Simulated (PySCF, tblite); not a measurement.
# C3H11GeNSi2: geometry, infrared bands and NMR shifts

Wanted: the infrared bands and NMR shifts of C3H11GeNSi2 (`C#C[Si@@](N)([SiH3])[GeH2][CH3]`), by calculation.

Computed with tblite 0.8.0 and PySCF 2.14.0, with density-fitted response routines of our own, on a single molecule in the gas phase. Atoms count from 0, in the outputs and in this text.

## (1) Starting geometry

18 atoms, charge 0, multiplicity 1; geometry from: force field or distance geometry start.

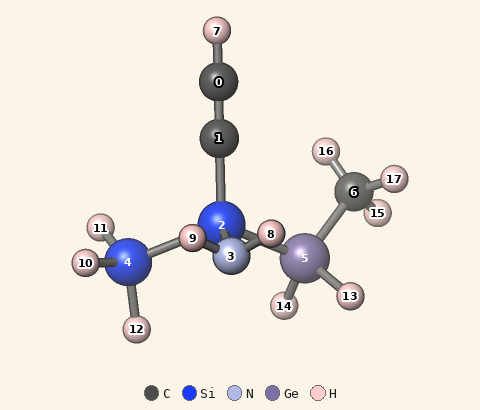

The starting geometry (carbon dark grey, silicon blue, nitrogen light blue, germanium purple, hydrogen pink), atoms numbered.

## (2) Relaxing the molecule with GFN2-xTB

What the job is given:

```
{"job": {"kind": "relax", "xc": "GFN2-xTB", "basis": "xTB"}, "charge": 0, "multiplicity": 1}
C     -0.723800     2.830500    -0.531100
C     -0.714500     1.671900    -0.220200
Si    -0.685500    -0.089200     0.278200
N     -1.268000    -0.207000     1.977600
Si    -2.168200    -1.259000    -0.919100
Ge     1.425900    -0.933100     0.204100
C      2.766700     0.283400    -0.463200
H     -0.746800     3.873600    -0.829400
H     -0.698300     0.462000     2.573400
H     -2.239700     0.222800     1.975200
H     -3.503300    -1.030700    -0.306600
H     -2.165700    -0.951900    -2.340300
H     -1.887100    -2.699600    -0.715500
H      1.843100    -1.318500     1.661600
H      1.499300    -2.256900    -0.608600
H      3.601400    -0.349900    -0.864300
H      2.416600     0.928500    -1.271100
H      3.239100     0.829300     0.387600
```

The run is started by

```console
$ OMP_NUM_THREADS=1 python probes_run.py task.json out
```

The driver reads the jobs from task.json and runs them one after another.

Log:

```text
step      E/eV     max force
  0    -550.55897    2.362
  1    -550.80572    1.804
  2    -550.76853    5.343
  3    -550.90747    0.528
  4    -550.93123    0.378
  5    -550.99932    0.515
  6    -551.02087    0.396
  7    -551.04361    0.313
  8    -551.05982    0.327
  9    -551.07502    0.278
 10    -551.08524    0.234
 11    -551.09112    0.168
 12    -551.09416    0.120
 13    -551.09608    0.123
 14    -551.09808    0.118
 15    -551.10005    0.137
 16    -551.10164    0.102
 17    -551.10294    0.088
 18    -551.10427    0.087
 19    -551.10561    0.079
 20    -551.10680    0.078
 21    -551.10791    0.089
 22    -551.10909    0.097
 23    -551.11031    0.108
 24    -551.11143    0.101
 25    -551.11229    0.074
 26    -551.11297    0.071
 27    -551.11375    0.062
 28    -551.11481    0.099
 29    -551.11615    0.102
 30    -551.11764    0.127
 31    -551.11907    0.129
 32    -551.12031    0.097
 33    -551.12140    0.076
 34    -551.12235    0.080
 35    -551.12318    0.090
 36    -551.12403    0.088
 37    -551.12501    0.109
 38    -551.12602    0.086
 39    -551.12686    0.073
 40    -551.12742    0.049
 41    -551.12777    0.040
 42    -551.12807    0.042
 43    -551.12841    0.067
 44    -551.12888    0.079
 45    -551.12948    0.087
 46    -551.13016    0.090
 47    -551.13081    0.063
 48    -551.13144    0.069
 49    -551.13215    0.091
 50    -551.13303    0.096
 51    -551.13402    0.082
 52    -551.13497    0.061
 53    -551.13532    0.051
 54    -551.13571    0.050
 55    -551.13604    0.047
 56    -551.13643    0.043
 57    -551.13677    0.050
 58    -551.13709    0.046
 59    -551.13739    0.060
 60    -551.13780    0.065
 61    -551.13825    0.057
 62    -551.13861    0.041
 63    -551.13881    0.032
 64    -551.13896    0.033
 65    -551.13917    0.035
 66    -551.13946    0.038
 67    -551.13969    0.030
 68    -551.13982    0.026
 69    -551.13992    0.025
 70    -551.14011    0.032
 71    -551.14049    0.049
 72    -551.14101    0.057
 73    -551.14141    0.039
 74    -551.14157    0.023
 75    -551.14165    0.020
 76    -551.14175    0.029
 77    -551.14193    0.039
 78    -551.14219    0.038
 79    -551.14237    0.023
 80    -551.14244    0.020
 81    -551.14246    0.012
 82    -551.14249    0.010
 83    -551.14253    0.013
 84    -551.14257    0.018
 85    -551.14260    0.016
 86    -551.14263    0.019
 87    -551.14266    0.018
 88    -551.14270    0.015
 89    -551.14273    0.013
 90    -551.14275    0.012
 91    -551.14276    0.010
 92    -551.14278    0.012
 93    -551.14281    0.022
 94    -551.14287    0.030
 95    -551.14294    0.028
 96    -551.14300    0.019
 97    -551.14304    0.016
 98    -551.14307    0.018
 99    -551.14311    0.027
100    -551.14317    0.029
101    -551.14321    0.018
102    -551.14323    0.008
```

Relaxation path: (not every step is listed) (the energy doesn't fall at every step)

```tsv
step	energy from step 0 (eV)	largest force (eV/Å)
0	0.0000	2.3623
1	-0.2467	1.8042
2	-0.2096	5.3428
3	-0.3485	0.5282
4	-0.3723	0.3783
5	-0.4403	0.5152
6	-0.4619	0.3956
7	-0.4846	0.3129
8	-0.5008	0.3275
16	-0.5427	0.1022
24	-0.5525	0.1006
32	-0.5613	0.0975
40	-0.5684	0.0490
48	-0.5725	0.0694
56	-0.5775	0.0432
64	-0.5800	0.0331
72	-0.5820	0.0571
80	-0.5835	0.0201
88	-0.5837	0.0149
96	-0.5840	0.0191
97	-0.5841	0.0163
98	-0.5841	0.0184
99	-0.5841	0.0273
100	-0.5842	0.0289
101	-0.5842	0.0183
102	-0.5843	0.0077
```

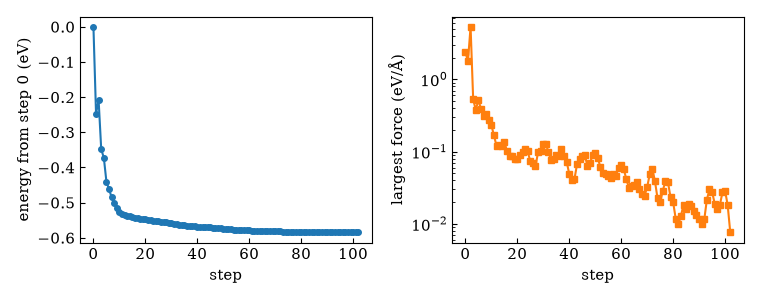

Energy and force, step by step.

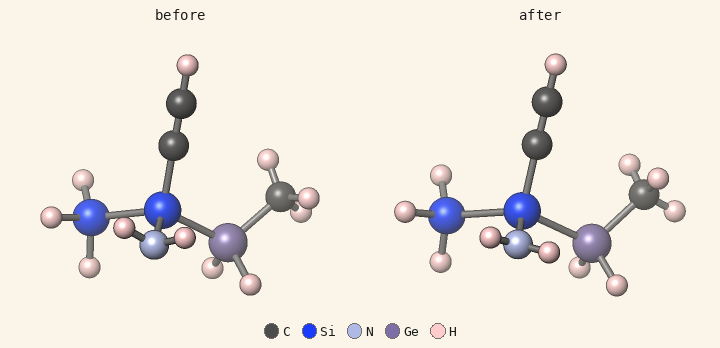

The geometry before (left) and after (right).

Distances of close pairs at the start and the end, largest changes first:

```tsv
bond	before (Å)	after (Å)	change (Å)
Si2–Ge5	2.275	2.362	+0.087
Si2–Si4	2.236	2.319	+0.083
Si2–N3	1.800	1.731	-0.070
N3–H9	1.063	1.007	-0.055
N3–H8	1.062	1.008	-0.054
Ge5–H13	1.564	1.518	-0.046
Ge5–C6	1.929	1.974	+0.044
C1–Si2	1.830	1.870	+0.039
```

The end geometry stands in the next job.

## (3) Infrared spectrum with GFN2-xTB

What the job is given:

```
{"job": {"kind": "ir", "xc": "GFN2-xTB", "basis": "xTB"}, "charge": 0, "multiplicity": 1}
C     -0.568471     2.781792    -0.685812
C     -0.651142     1.649544    -0.285484
Si    -0.760679    -0.111155     0.333772
N     -1.224288    -0.197048     1.999063
Si    -2.355840    -1.240702    -0.914336
Ge     1.458275    -0.920471     0.289414
C      2.782910     0.351857    -0.433177
H     -0.498806     3.771476    -1.039420
H     -0.559594     0.068522     2.708993
H     -2.149520     0.088039     2.276688
H     -3.717970    -0.980173    -0.438239
H     -2.316075    -0.827212    -2.319603
H     -2.160634    -2.692909    -0.890978
H      1.988103    -1.363803     1.640947
H      1.611715    -2.190848    -0.523641
H      3.779620    -0.080350    -0.458203
H      2.514673     0.646026    -1.444784
H      2.818964     1.253732     0.173143
```

Log:

```text
mode    cm-1     km/mol
  1       8.1      0.71
  2      17.6      0.01
  3      63.7      0.64
  4      72.9      0.94
  5      87.3      1.69
  6     109.5      0.43
  7     124.5      0.25
  8     153.8      2.83
  9     155.5      0.49
 10     223.5      3.78
 11     254.3     13.06
 12     270.5     69.61
 13     308.8     29.52
 14     325.4     30.41
 15     433.6     23.38
 16     435.9     12.38
 17     476.9     54.28
 18     502.5    141.78
 19     574.6     13.56
 20     581.7     52.51
 21     624.0    186.35
 22     638.0     62.55
 23     671.6     38.02
 24     682.3     28.10
 25     772.4    809.45
 26     801.8     47.02
 27     807.8    160.05
 28     809.3    266.00
 29     810.8      8.20
 30     829.2     78.25
 31     870.1    144.97
 32     879.6    254.06
 33    1331.9      1.55
 34    1467.9      0.15
 35    1471.9      0.33
 36    1522.4     47.96
 37    1840.8    459.50
 38    1914.8    627.13
 39    2184.3     19.69
 40    2225.2    314.09
 41    2232.5    337.19
 42    2234.7    274.66
 43    3009.1     38.46
 44    3013.6     40.23
 45    3015.3      9.37
 46    3340.2      3.03
 47    3456.6      1.77
 48    3494.5      3.64
```

The strongest bands and the atoms that carry them (share of the mass-weighted mode):

```tsv
cm⁻¹	km/mol	atoms
772	809.5	H12 25 %, H10 21 %, H11 21 %
809	266.0	H11 39 %, H10 26 %, H12 11 %
880	254.1	H14 32 %, H13 30 %, N3 17 %, Si2 14 %
1841	459.5	H13 61 %, H14 38 %
1915	627.1	H14 61 %, H13 37 %
2225	314.1	H10 96 %
2232	337.2	H12 94 %
2235	274.7	H11 95 %
```

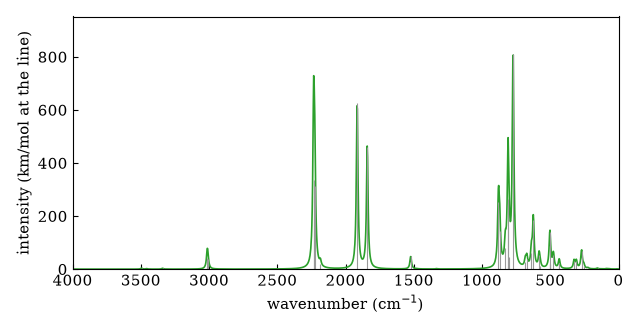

The infrared spectrum from these modes, unscaled. Lines are broadened to a width of 14 cm⁻¹ (Lorentzian).

## (4) NMR shieldings: PBE0/pcSseg-1

Settings changed since step 3:

```diff
@@ -1,2 +1,2 @@
-{"job": {"kind": "ir", "xc": "GFN2-xTB", "basis": "xTB"}, "charge": 0, "multiplicity": 1}
+{"job": {"kind": "nmr", "xc": "PBE0", "basis": "pcSseg-1"}, "charge": 0, "multiplicity": 1}
 C     -0.568471     2.781792    -0.685812
```

Level: GIAO PBE0/pcSseg-1 NMR shielding, non-relativistic, gas phase.

Log:

```text
coarse grid: 68096 points
cycle   1  E = -2830.5536461984  dE = -2.759e-01  |g| = 9.970e-01  |ddm| = 3.969e+00
cycle   2  E = -2830.4991993017  dE =  5.445e-02  |g| = 1.067e+00  |ddm| = 1.404e+00
cycle   3  E = -2830.6626213147  dE = -1.634e-01  |g| = 1.308e-01  |ddm| = 8.519e-01
cycle   4  E = -2830.6653961023  dE = -2.775e-03  |g| = 7.056e-02  |ddm| = 1.548e-01
cycle   5  E = -2830.6664368279  dE = -1.041e-03  |g| = 2.368e-02  |ddm| = 6.317e-02
cycle   6  E = -2830.6665793608  dE = -1.425e-04  |g| = 5.269e-03  |ddm| = 2.065e-02
cycle   7  E = -2830.6665853377  dE = -5.977e-06  |g| = 1.220e-03  |ddm| = 6.058e-03
final grid: 140600 points
cycle   8  E = -2830.6665540794  dE =  1.945e-07  |g| = 1.650e-03  |ddm| = 3.379e-03
cycle   9  E = -2830.6665533915  dE =  6.880e-07  |g| = 2.446e-03  |ddm| = 3.654e-03
cycle  10  E = -2830.6665546996  dE = -1.308e-06  |g| = 3.173e-04  |ddm| = 2.032e-03
cycle  11  E = -2830.6665547256  dE = -2.604e-08  |g| = 7.559e-05  |ddm| = 2.926e-04
cycle  12  E = -2830.6665547270  dE = -1.436e-09  |g| = 1.269e-05  |ddm| = 8.029e-05
cycle  13  E = -2830.6665547271  dE = -3.092e-11  |g| = 1.636e-06  |ddm| = 1.074e-05
converged SCF energy = -2830.6665547271

GIAO shielding tensors (ppm)
atom      isotropic    diamagn.    paramagn.     s11        s22        s33       span
  0 C       81.900     261.045    -179.145      3.802     14.266    227.634    223.832
  1 C       92.887     265.734    -172.846    -10.581     -2.641    291.884    302.464
  2 Si     396.463     879.842    -483.379    363.832    375.376    450.180     86.349
  3 N      247.965     315.782     -67.817    218.052    252.121    273.721     55.669
  4 Si     458.467     879.470    -421.002    447.692    448.803    478.908     31.216
  5 Ge    1579.589    2758.428   -1178.839   1501.311   1548.937   1688.520    187.209
  6 C      193.715     251.192     -57.477    189.887    192.516    198.743      8.857
  7 H       29.405      33.894      -4.489     24.286     25.106     38.824     14.538
  8 H       31.101      31.239      -0.137     22.829     28.996     41.480     18.651
  9 H       31.233      29.545       1.688     23.252     27.350     43.097     19.845
 10 H       28.171      28.152       0.019     24.735     26.046     33.733      8.998
 11 H       28.191      28.604      -0.413     24.741     26.377     33.454      8.712
 12 H       28.221      28.478      -0.256     24.410     26.560     33.694      9.283
 13 H       27.969      30.772      -2.803     21.318     23.107     39.483     18.165
 14 H       27.928      30.699      -2.771     21.052     23.254     39.477     18.425
 15 H       31.349      28.603       2.746     25.550     27.795     40.703     15.153
 16 H       31.363      31.782      -0.420     26.094     28.987     39.008     12.914
 17 H       31.220      31.429      -0.210     25.963     28.925     38.771     12.808
```

Run time: 84 s. Hardware: 1 thread of Arm Neoverse N1, shared host; peak memory 0.96 GiB.

Shifts follow as δ = σ(reference) − σ, with reference shieldings (ppm) from runs at the same level and on the same kind of geometry: 1H TMS 31.72, 13C TMS 186.9, 29Si TMS 349.2, 15N NH3 267.7, 73Ge GeMe4 1331. The references are single molecules in the gas phase, so shifts against H2O, NH3, PH3, H3PO4 or CFCl3 are not on the usual liquid scales and can be off by tens of ppm. Atoms listed in one row are averaged.

```tsv
atoms	environment	σ (ppm)	δ (ppm)
C0	terminal alkyne carbon	81.9	105.0
C1	alkyne carbon	92.9	94.0
C6	methyl carbon bonded to Ge	193.7	-6.8
H14	hydrogen on a germanium bonded to C, Si	27.93	3.79
H13	hydrogen on a germanium bonded to C, Si	27.97	3.75
H10, H11, H12	hydrogen on a silicon bonded to Si	28.19	3.52
H7	hydrogen on a terminal alkyne carbon	29.41	2.31
H8, H9	hydrogen on a nitrogen bonded to Si	31.17	0.55
H15, H16, H17	hydrogen on a methyl carbon bonded to Ge	31.31	0.41
Si2	silicon bonded to C, Ge, N, Si	396.5	-47.3
Si4	silicon bonded to Si, 3 H	458.5	-109.3
N3	nitrogen bonded to Si, 2 H	248.0	19.8
Ge5	germanium bonded to C, Si, 2 H	1580	-249
```

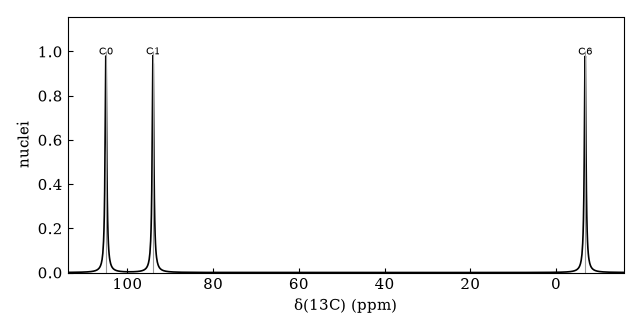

13C lines at the computed shifts, without couplings. Lines are broadened to a width of 0.45 ppm (Lorentzian).

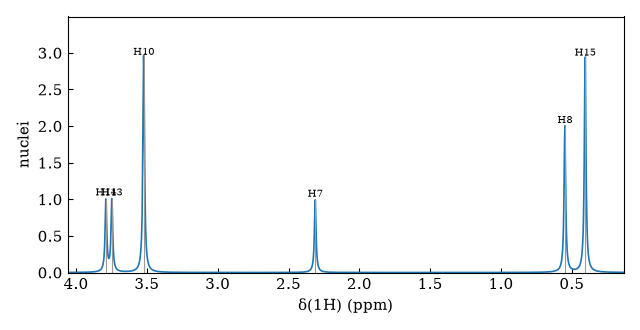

1H lines at the computed shifts, without couplings. Lines are broadened to a width of 0.01 ppm (Lorentzian).

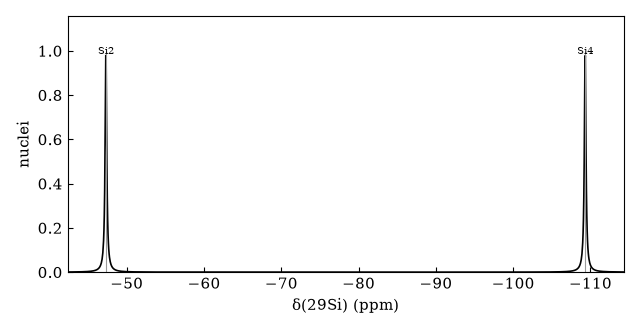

29Si lines at the computed shifts, without couplings. Lines are broadened to a width of 0.25 ppm (Lorentzian).

The run also stored atomic charges by several schemes (e):

```tsv
atoms	Mulliken	IAO	Hirshfeld	ESP fit
C0	-0.24	-0.20	-0.09	-0.38
C1	-0.16	-0.34	-0.17	-0.12
Si2	0.66	0.65	0.26	0.40
N3	-0.62	-0.82	-0.32	-1.04
Si4	0.24	0.29	0.21	0.17
Ge5	-0.05	0.35	0.24	0.40
C6	-0.53	-0.66	-0.20	-0.52
```

Mulliken charges:

C0 -0.24; C1 -0.16; Si2 0.66; N3 -0.62; Si4 0.24; Ge5 -0.05; C6 -0.53; H7 0.06; H8 0.20; H9 0.20; H10 -0.07; H11 -0.06; H12 -0.06; H13 0.00; H14 0.00; H15 0.14; H16 0.14; H17 0.14

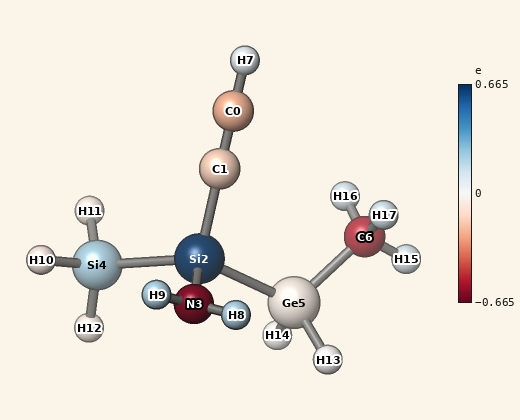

Mulliken charges, as colours on the atoms.

Mayer bond orders: C0–C1 2.58, C1–Si2 0.81, Si2–N3 1.06, Si2–Si4 0.92, Si2–Ge5 0.87, Ge5–C6 1.00.

## (5) Outcome

| quantity | value |
| --- | --- |
| strongest single infrared mode (GFN2-xTB) | 772 cm⁻¹, 809 km/mol |
| zero-point energy (GFN2-xTB) | 74.5 kcal/mol |
| 13C shifts against TMS (PBE0/pcSseg-1) | 105.0, 94.0, -6.8 ppm |
| 1H shifts against TMS (PBE0/pcSseg-1, means over atoms taken as alike) | 3.79, 3.75, 3.52, 2.31, 0.55, 0.41 ppm |
| 29Si shifts against TMS (PBE0/pcSseg-1) | -47.3, -109.3 ppm |
| 15N shifts against NH3 (PBE0/pcSseg-1) | 19.8 ppm |
| 73Ge shifts against GeMe4 (PBE0/pcSseg-1) | -249 ppm |

In words: The optimisation took 102 steps and gained 0.584 eV; among the close pairs (by a distance rule), Si2–Ge5 changed most, from 2.275 to 2.362 Å. All 48 modes are real, so the xTB geometry is a minimum. The strongest single mode, at 772 cm⁻¹, has its largest shares on H12, H10 and H11 (the list is cut at 3 atoms). GFN2-xTB is a fitted tight-binding method: band positions and strengths are rough. Its intensities can rank the bands wrongly. At PBE0/pcSseg-1: Shielding is most anisotropic at C1 (span 302 ppm, paramagnetic term -173 ppm). Spin-orbit coupling is left out, which matters for shieldings and couplings at and beside the heavy atoms.
